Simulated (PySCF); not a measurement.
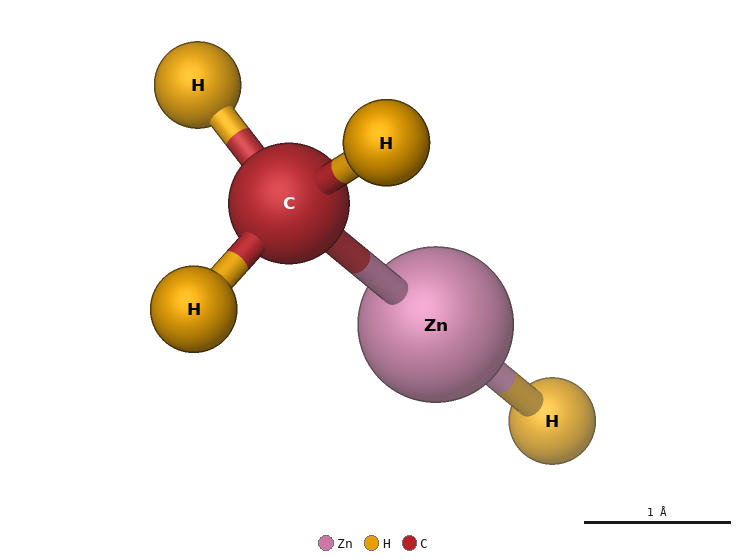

Atoms fade into the background with distance from the viewer. The computed structure is the end point of a PBE0-D4/def2-TZVP optimisation. No frequency run is at hand to confirm it as a minimum. Masses are those of the most abundant isotopes; constants are for the rigid equilibrium geometry.

Q: What kind of rotor is it, and what are its rotational constants in MHz?

A: A prolate symmetric top (C3v): A = 160633, B = C = 9140 MHz.

Run time: the PBE0-D4/def2-TZVP relaxation behind this (6 atoms in its input) took 44 s (wall time) on 4 threads of Intel Xeon at 2.5 GHz. The host was shared with other jobs.
